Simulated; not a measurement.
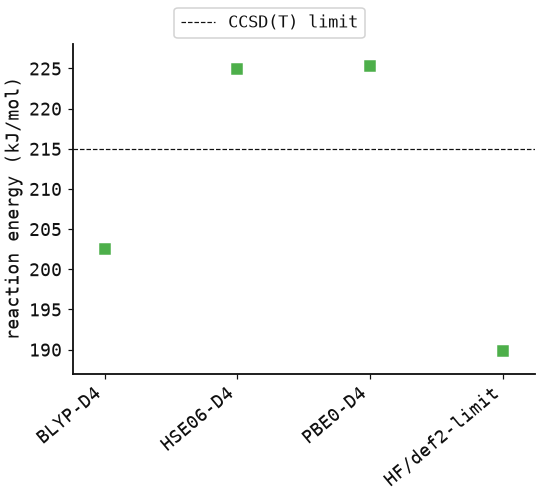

Electronic reaction energy of C₂H₈OSi (CC(O)[SiH3]) → C₂H₆O (CCO) + SiH₂ ([SiH2]) [singlet] (SMILES in brackets) at several levels (functionals in def2-TZVPP unless a basis is named), isolated molecules at PBE0-D4 triple-zeta geometries, minima by their frequencies, no zero-point or thermal terms. The line is frozen-core CCSD(T) at the basis limit (MP2 extrapolated from triple and quadruple zeta, plus CCSD(T) less MP2 in a smaller set). The limit lies 7.1 kJ/mol from CCSD(T)/def2-TZVPP, so the line itself is uncertain by a part of that.

> What do zero-point energy and temperature add?

Zero-point change −6.7 kJ/mol; at 298.15 K and 1 bar the CCSD(T) limit plus thermal terms gives an enthalpy of reaction of 212.5 and a free energy of 166.6 kJ/mol (harmonic PBE0-D4 modes, ideal gas).

> Give the values.

| level | kJ/mol | less CCSD(T) limit |
| --- | --- | --- |
| BLYP-D4 | 202.5 | −12.5 |
| HSE06-D4 | 224.9 | 9.9 |
| PBE0-D4 | 225.3 | 10.3 |
| HF/def2-limit | 189.8 | −25.1 |
| CCSD(T) limit | 215.0 | 0.0 |
